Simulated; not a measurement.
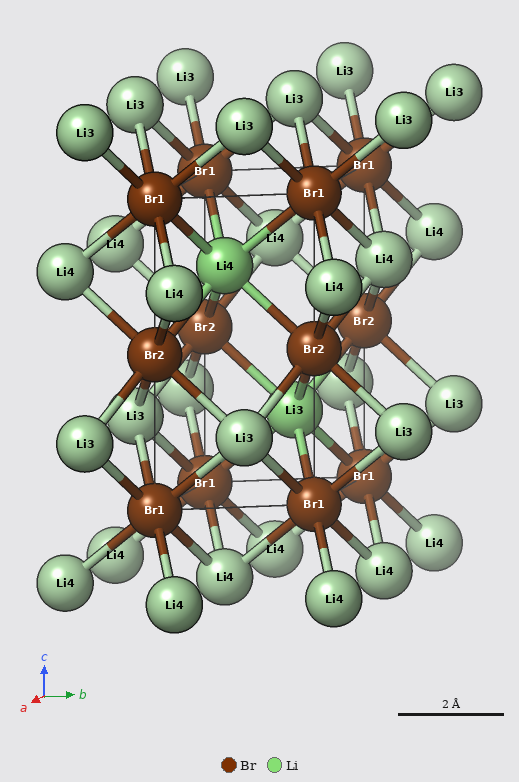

The input geometry (ball-and-stick view of the cell of the calculation, seen slightly off an axis; neighbours outside the cell are drawn fainter; atoms are numbered from 1 in the order of the input). An atom can appear more than once, as a periodic image. Near neighbours in the periodic cell (some may lie outside the picture): Br has 6 Li at 2.36 Å; Li has 6 Br at 2.36 Å.

# Single-point calculation of LiBr

The run: single-point calculation of LiBr (4 atoms in the cell). Method and program: DFT, PBE, all-electron LAPW, scalar-relativistic, no spin polarisation.

It belongs to a series of runs on one base structure; here: anti_NiAs relaxed under pressure, LAPW. Figures and captions count atoms from 1; the log counts them from 0 in places.

**The input**
```yaml
crystal:
  lattice:
    - [3.1294194025, 0.0, 0.0]
    - [-1.5647097012, 2.7101567017, 0.0]
    - [0.0, 0.0, 6.0750740296]
  atoms:
    - { symbol: Br, position: [0.0, 0.0, 0.0] }
    - { symbol: Br, position: [0.0, 0.0, 0.5] }
    - { symbol: Li, position: [0.3333333333, 0.6666666667, 0.25] }
    - { symbol: Li, position: [0.6666666667, 0.3333333333, 0.75] }
kpoints:
  mp_grid: { grid: [12, 12, 7] }
scf:
  occupations: { method: fermi_dirac, width: 0.08 }
hamiltonian:
  xc: pbe
  pseudopotentials: { kind: all_electron, lapw: { basis_error: 0.0005 } }
output:
  forces: true
  stress: true
  eigenvalues: true
  populations: true
```

Run as:
```bash
dft run input.yaml --threads 1 --pin off --max-ram 3584MiB --backend cpu --events-out ev --progress --plain --runs-dir out
```

**Output**
```
Br: projections on atomic orbitals take those of the free atom 1s2 2s2 2p6 3s2 3p6 3d10 4s2 4p5, of charge +0.00 (hamiltonian.pseudopotentials.projection_atoms)
Li: projections on atomic orbitals take those of the free atom 1s2 2s1, of charge +0.00 (hamiltonian.pseudopotentials.projection_atoms)
LAPW: plane waves up to 7.840 Å⁻¹, error target 5.0e-4 eV per atom; small_component_spin mean_spin; Li in spheres of 1.007 Å, 3 of its electrons in bands, Dirac shells []; Br in spheres of 1.353 Å, 25 of its electrons in bands, Dirac shells [] (how accurate: hamiltonian.pseudopotentials.lapw.basis_error, Limitations)
Engine: dft, aarch64-unknown-linux-gnu
Pseudopotentials: kind: all_electron
Pseudopotential: Br, LAPW, valence charge 25, lapw/all_electron/scalar/gaussian/Br, Koelling and Harmon's equation, gaussian nucleus
Pseudopotential: Li, LAPW, valence charge 3, lapw/all_electron/scalar/gaussian/Li, Koelling and Harmon's equation, gaussian nucleus
Functional definition: PBE
  parameter kappa = 0.804
  parameter beta = 0.06672455060314922
  exchange = pbe_x(kappa = kappa, mu = beta*pi^2/3)
  correlation = pbe_c(beta = beta)
Crystal: 4 atoms, lattice volume = 51.524 Å³
Basis set: ecut = 234.16353076436678 eV, 411 PW (Γ), exchange–correlation at level 2
Bands: 34, of which v1, the nominal top of the filled ones, is band 28 counted from 1 (27 counted from 0)
Symmetry: 24 space group operations
Space group: P63/mmc (ITA 194), of the structure as read, at distance tolerance 3.7e-5 Å
k-points: 76 of 1008
Non-local potential: Br, projectors of the file, none
Non-local potential: Li, projectors of the file, none
Initial density: superposition of atomic densities (chi_scale 0.1, normalization cell, long waves kept (reshape's long-wave potential 0.00 eV rms))
Initial wavefunctions: plane waves of lowest kinetic energy (no species holds an atomic orbital)
Functional: x = pbe(κ = 0.804, μ = 0.2195149727645171), c = pbe(β = 0.06672455060314922)
iter 1 solved again at ethr=4.80e-4 eV; its pass at ethr=1.00e-1 eV (dr2=2.69e-1 eV) is discarded
SCF iter   1: F=—  HF=-142262.471468 eV  |F-HF|=—  |Δ(HF+E_count)|=         —  Δρ=1.97e-2  dr2=2.69e-1  ethr=4.80e-4  ⟨swp⟩=2.6  Hψ=16871  notcnv=0
preconditioner: auto → Resta (q_TF=auto, 2.766 Å⁻¹)  ε∞=3.0  [insulator: Δε(μ)=2.403 eV  Ē_g=14.456 eV  σ=0.080 eV  W_gap=1.00  n_scr=22 (ndim 8)  ℏωp=20.7 eV  f_vac=0.000  D(μ)=0.00/eV (n_scr^D=0)  ε∞_Penn≈3.0]
SCF iter   2: F=—  HF=-142262.391369 eV  |F-HF|=—  |Δ(HF+E_count)|=   8.01e-2  Δρ=1.12e-2  dr2=9.23e-2  ethr=4.80e-4  ⟨swp⟩=2.0  Hψ=7568  notcnv=0
SCF iter   3: F=—  HF=-142262.389446 eV  |F-HF|=—  |Δ(HF+E_count)|=   1.92e-3  Δρ=3.78e-3  dr2=1.15e-2  ethr=1.65e-4  ⟨swp⟩=2.0  Hψ=7640  notcnv=0
iter 4 solved again at ethr=4.45e-7 eV; its pass at ethr=2.05e-5 eV (dr2=2.49e-4 eV) is discarded
SCF iter   4: F=—  HF=-142262.395000 eV  |F-HF|=—  |Δ(HF+E_count)|=         —  Δρ=6.49e-4  dr2=2.49e-4  ethr=4.45e-7  ⟨swp⟩=2.0  Hψ=12919  notcnv=0
the basis was enlarged: its passes take 325.8 KiB over the memory plan, 1 of 1 planned eigensolver slots
SCF iter   5: F=—  HF=-142262.394224 eV  |F-HF|=—  |Δ(HF+E_count)|=   7.75e-4  Δρ=2.64e-4  dr2=2.59e-5  ethr=4.44e-7  ⟨swp⟩=3.0  Hψ=7782  notcnv=0
SCF iter   6: F=—  HF=-142262.394269 eV  |F-HF|=—  |Δ(HF+E_count)|=   4.50e-5  Δρ=5.98e-5  dr2=1.61e-6  ethr=4.62e-8  ⟨swp⟩=3.0  Hψ=7847  notcnv=0
SCF iter   7: F=-142262.394273 eV  HF=-142262.394273 eV  |F-HF|=4.60e-8  |Δ(HF+E_count)|=   3.03e-6  Δρ=8.92e-6  dr2=4.69e-8  ethr=2.87e-9  ⟨swp⟩=3.0  Hψ=7921  notcnv=0
SCF 1 converged in 7 iterations: F = -142262.394273 eV  dr2 = 4.69e-8
SCF converged after 7 iterations
Free energy (F): -142262.394273 eV
Harris-Foulkes:  -142262.394273 eV  (|F-HF|=4.60e-8)
Internal energy: -142262.394273 eV  (E = F + TS)
E sigma→0 (E₀):  -142262.394273 eV
Entropy (-TS):   -0.000000 eV (-0.000 meV/atom)
Fermi energy:    12.462286 eV
--- Per-component energies (eV) ---
  E_band       = -3809.900981
  E_kinetic    = 145863.494838
  E_xc         = -5135.278291
  E_electrostatic = -282990.610820  (all electrons and nuclei)
  E_smearing   = -0.000000  (= −TS)
  E_closure    = 0.000000  (closes the sum)
  E_atoms      = -142252.625096  (free atoms, spherical and without spin; not in F)
  Σ components = -142262.394273   (vs F -142262.394273, Δ=0.00e0)
  Basis errors (estimates in eV, not in F): energy 2.0e-4 per atom: plane waves 1.8e-4 (9.3e-5 summed), levels above the bands 6.7e-48, relativity 2.8e-8, radial functions 2.3e-5, core shells 5.1e-12; eigenvalues (radial functions only) 1.3e-6; not estimated: angular momenta, meshes, grids; target (lapw.basis_error) 5.0e-4; muffin-tin radii Li 1.007 Å, Br 1.353 Å
--- Forces (eV/Å), atoms counted from 1 ---
  atom   1  Br    -0.00000000     0.00000000     0.00000000
  atom   2  Br    -0.00000000     0.00000000    -0.00000000
  atom   3  Li     0.00000000     0.00000000     0.00000000
  atom   4  Li    -0.00000000    -0.00000000    -0.00000000
  max |Σ_I F_I| component: 1.16e-17 eV/Å
--- Stress (GPa, compression-positive) ---
       42.899313      -0.000000       0.000000
        0.000000      42.899313       0.000000
       -0.000000       0.000000      42.861821
  P = ⅓ Tr σ = 42.8868 GPa (428.868 kbar)
--- Band table (eV; the first three rows and the last of 76) ---
  k-point 0: bands = ["-220.6861", "-220.6861", "-156.1218", "-156.1217", "-156.0978", "-156.0978", "-156.0978", "-156.0978", "-49.4343", "-49.4301", "-49.4284", "-49.4284", "-49.4274", "-49.4274", "-49.4077", "-49.4077", "-49.4076", "-49.4076", "-34.4749", "-34.4677", "-5.9475", "-5.0370", "4.0635", "9.0443", "10.4204", "10.4204", "11.3715", "11.3715", "16.9391", "18.1718", "19.0910", "19.4502", "19.4502", "22.5494"]
  k-point 1: bands = ["-220.6861", "-220.6861", "-156.1218", "-156.1217", "-156.0978", "-156.0978", "-156.0978", "-156.0978", "-49.4341", "-49.4303", "-49.4283", "-49.4283", "-49.4275", "-49.4275", "-49.4077", "-49.4077", "-49.4076", "-49.4076", "-34.4745", "-34.4681", "-5.9099", "-5.0920", "4.2492", "8.6477", "10.4605", "10.4605", "11.3155", "11.3155", "17.4218", "18.2786", "18.9988", "19.5479", "19.5479", "22.4097"]
  k-point 2: bands = ["-220.6861", "-220.6861", "-156.1217", "-156.1217", "-156.0978", "-156.0978", "-156.0978", "-156.0978", "-49.4335", "-49.4309", "-49.4282", "-49.4282", "-49.4276", "-49.4276", "-49.4077", "-49.4077", "-49.4076", "-49.4076", "-34.4735", "-34.4691", "-5.8013", "-5.2390", "4.7830", "7.7134", "10.5762", "10.5762", "11.1647", "11.1647", "18.0531", "18.7788", "19.1459", "19.8312", "19.8312", "21.5991"]
  k-point 75: bands = ["-220.6861", "-220.6861", "-156.1217", "-156.1217", "-156.0978", "-156.0978", "-156.0978", "-156.0978", "-49.4311", "-49.4302", "-49.4287", "-49.4287", "-49.4285", "-49.4285", "-49.4061", "-49.4061", "-49.4061", "-49.4061", "-34.4555", "-34.4555", "-3.8228", "-3.5602", "5.4630", "5.4630", "6.2271", "6.2271", "7.1256", "8.2492", "15.6152", "15.6152", "19.7669", "19.7669", "22.6376", "22.6376"]
--- Löwdin populations: 4 sites ---
  site symbol       q [e]
     0     Br     35.5584
     1     Br     35.5584
     2     Li      2.3325
     3     Li      2.3325
  spilling = 0.002870 (of n_electrons = 76.000000)
```

**File populations.tsv**
```
# site	symbol	l	j	q
# orbitals = lowdin
# n_electrons = 76.000000
# spilling = 0.002870
# projection_atom_Br: 1s2 2s2 2p6 3s2 3p6 3d10 4s2 4p5
# projection_atom_Li: 1s2 2s1
0	Br	0_1S	-	1.999992
0	Br	0_2S	-	1.999630
0	Br	0_3S	-	1.992759
0	Br	0_4S	-	1.843250
0	Br	1_2P	-	5.999997
0	Br	1_3P	-	5.999172
0	Br	1_4P	-	5.723808
0	Br	2_3D	-	9.999840
1	Br	0_1S	-	1.999992
1	Br	0_2S	-	1.999630
1	Br	0_3S	-	1.992759
1	Br	0_4S	-	1.843250
1	Br	1_2P	-	5.999997
1	Br	1_3P	-	5.999172
1	Br	1_4P	-	5.723808
1	Br	2_3D	-	9.999840
2	Li	0_1S	-	1.983744
2	Li	0_2S	-	0.348760
3	Li	0_1S	-	1.983744
3	Li	0_2S	-	0.348760
```

**Results in brief**

```tsv
quantity	value
outcome	converged
space group (tolerance 0.01 Å)	P6₃/mmc (194)
electrons in bands (core shells apart)	56
free energy	−142262.3943 eV
Fermi energy	12.462 eV
pressure	42.89 GPa
largest force (length of the vector)	under 0.001 eV/Å
hardware	1 thread of Arm Neoverse V1, 24 GiB of memory available, shared host
wall time	32 s
peak memory	0.49 GiB
```

The cell is under a pressure of 43 GPa at this level, so it is not at its equilibrium volume.
